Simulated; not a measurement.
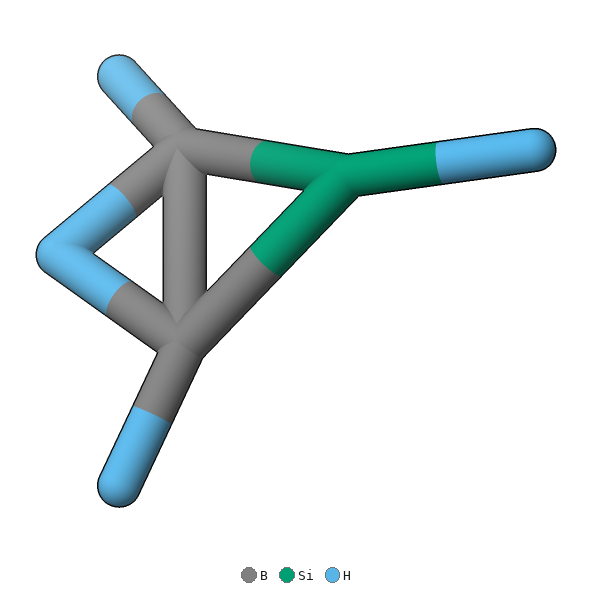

The geometry was computed by an optimisation with PBE0-D4/def2-TZVP. No frequency run is at hand to confirm it as a minimum.

> Count the atoms of each element.

B2H4Si, 7 atoms: 2 boron, 4 hydrogen and 1 silicon.

> How many sets of symmetry-equivalent atoms are there?

5: 2 B, 1 Si, 2 H, 1 H, 1 H.

> How many bonds of each kind are drawn?

4 B–H, 2 B–Si, 1 Si–H, 1 B–B. Sticks follow a distance rule.

> What is the point group of this geometry?

Cs.

The parts below concern this one geometry. Atoms keep their numbers from picture to picture.

Dipole moment

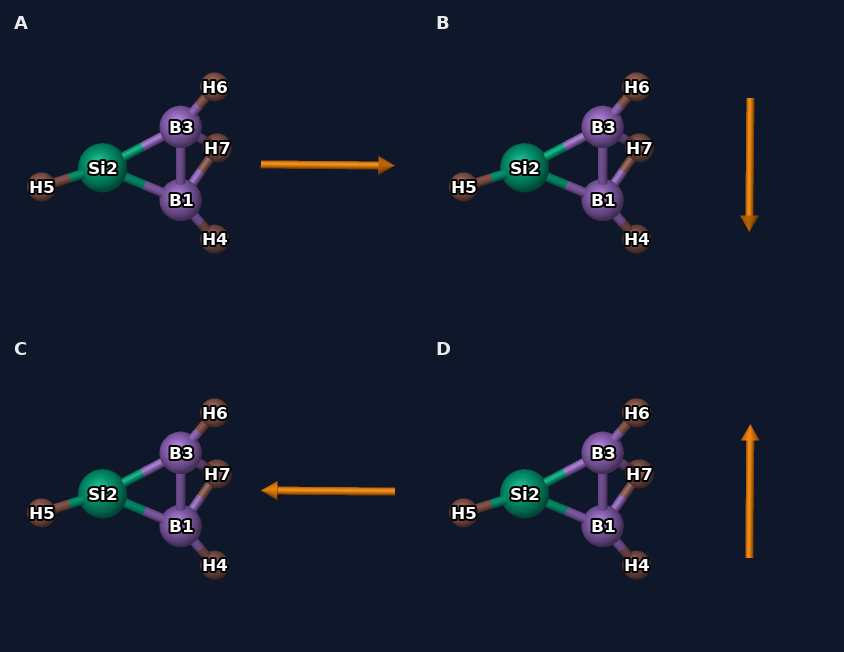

The same molecule four times, each with an arrow. No frequency run is at hand to confirm it as a minimum. Level of theory: RKS PBE0-D4/def2-TZVP.

> Which arrow points along the dipole moment, from the negative to the positive end?

C. The dipole moment is 0.80 D; it points from the side of H4, H6, H7 to the side of H5 (the outermost atoms at the two ends).

Electronic properties

No frequency run is at hand to confirm it as a minimum. Method: RKS PBE0-D4/def2-TZVPP.

> What is the dispersion correction?

−9.9 kJ/mol.

> What is the HOMO–LUMO gap?

5.26 eV.

> Give the HOMO energy (Kohn–Sham orbital) at this level.

−7.09 eV.

Charges

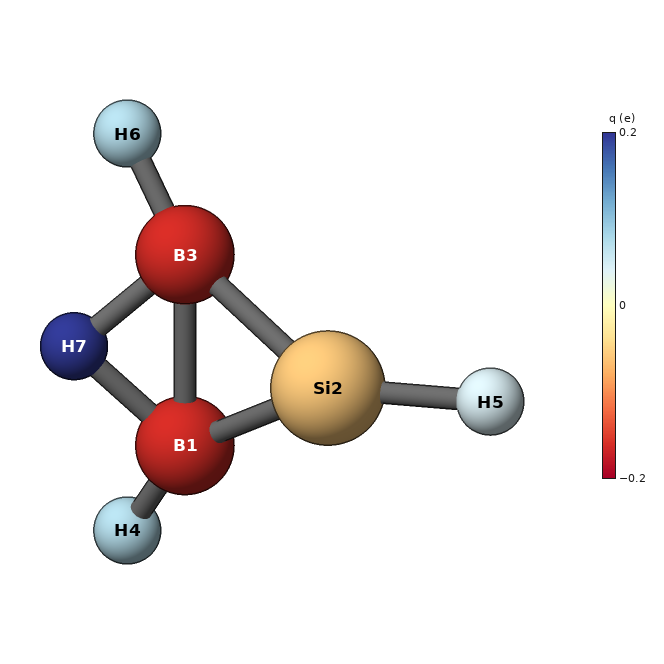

Atoms are coloured by their Mulliken charges. No frequency run is at hand to confirm it as a minimum. Properties computed with RKS PBE0-D4/def2-TZVP.

> Which atom carries the highest charge (most positive or least negative)?

H7 (0.20 e).

> And the lowest?

B1, B3 (−0.16 e).

List the Mulliken charges.

| atom | value (e) |
| --- | --- |
| B1 | −0.16 |
| Si2 | −0.06 |
| B3 | −0.16 |
| H4 | 0.07 |
| H5 | 0.04 |
| H6 | 0.07 |
| H7 | 0.20 |

Mulliken values depend strongly on the basis set and can even reverse the polarity of a bond.

Wall times with 7 atoms in the input: PBE0-D4/def2-TZVPP, 1.7 s; PBE0-D4/def2-TZVP, 12 s. They ran on 2 threads of Arm Neoverse V2. Launch command: `dft run in.yaml --threads 2 --pin off --events-out ev --progress --plain --max-ram 4352MiB`. This isn't a like-for-like benchmark. The hosts were shared, and the program was a development build.
